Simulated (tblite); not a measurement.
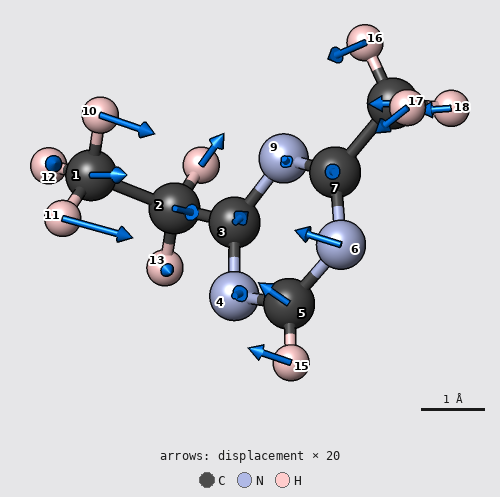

This is a relaxation of C6H9N3. The starting structure is drawn; blue arrows show the displacements, magnified 20 times. The two geometries are superimposed by the best rigid fit.

Style: ball-and-stick. Shown at a tilt.

Method: tblite, GFN2-xTB geometry optimisation, gas phase. 

**Atoms of which element are displaced furthest, and by how much?**

Hydrogen: up to 0.062 Å, against 0.041 Å for nitrogen.

**What happened in the run?**

The largest move after the best rigid fit is that of an H atom, 0.062 Å. By element the largest moves are H 0.062 Å, N 0.041 Å, C 0.041 Å. Near-neighbour distances that change, for instance: C–H 1.107 → 1.090 Å, C–C 1.517 → 1.531 Å, C–N 1.329 → 1.319 Å, C–N 1.339 → 1.331 Å. Bond angles that change, for instance: H–C–H 105.6° → 110.3°, H–C–H 108.3° → 111.2°, C–C–C 112.2° → 109.4°. After 33 geometry steps the energy has fallen by 0.064 eV. The run took 0.31 s on 1 thread of Arm Neoverse N1, on a shared host.
